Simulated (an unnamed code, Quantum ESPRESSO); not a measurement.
# puckered SnS, 1 layer: the energy at a withheld member of a series

**Set-up.** Quantum ESPRESSO 7.5, PBE, GBRV ultrasoft. Cell and atoms are first relaxed; each strained cell is then held, the other axis too, and the atoms relax in it. A periodic run with 15 Å of vacuum in the starting cell gives the vacuum levels, and bands follow along a path. The series steps strain along the second axis. Energies count from the lowest.

| strain along the second axis | energy (eV) |
| --- | --- |
| -4 % | 0.0734 |
| -3 % | 0.0500 |
| -2 % | 0.0312 |
| -1 % | 0.0167 |
| 0 % | 0.0069 |
| 1 % | 0.0013 |
| 2 % | 0.0000 |
| 3 % | 0.0031 |

**Question.** What is the energy at 4 %?

**Fit.** The rows at 2 % and 3 % give a slope of (0.0031 − (0.0000))/(3 − (2)) = 0.0031, so a straight line gives 0.0062 eV. A parabola through these and the row at 1 % gives 0.0106 eV.

**The withheld run.** 0.0102 eV. The line misses by −0.0040 and the parabola by +0.0004 eV. The parabola does better.

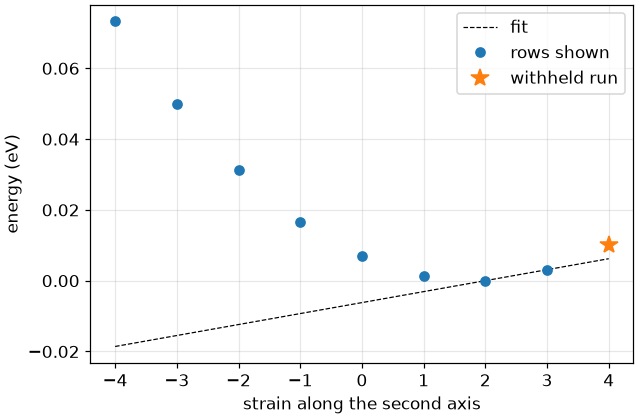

The rows shown, the fit and the withheld run.

Caveats: Semilocal gaps are too small; the 1×1 cell can't ripple over many cells under compression as a free sheet would. No spin-orbit coupling. The relaxed reference cell is not at the least energy of this series, so the strains count from a biased zero.

Measured cost of this study's runs, whether or not they are used above (PBE, SnS, 4 atoms), all on 4 MPI ranks of Intel Xeon Platinum 8259CL at 2.50GHz (Skylake/Cascade Lake), shared host:

| program | run | k-mesh | cutoff | runs | wall time |
| --- | --- | --- | --- | --- | --- |
| Quantum ESPRESSO's pw.x | relaxation of atoms | 8×8×1 | 50 Ry | 9 | 65 s to 15 min each |
| Quantum ESPRESSO's pw.x | SCF | 8×8×1 | 40 Ry | 9 | 38 to 48 s each |
| Quantum ESPRESSO's pp.x | post-processing | – | – | 9 | 1.7 to 1.8 s each |
| Quantum ESPRESSO's pw.x | bands at fixed density | – | 40 Ry | 9 | 49 to 59 s each |

Each time is that of one step. Some steps read the files of earlier runs, which need not all be listed here.
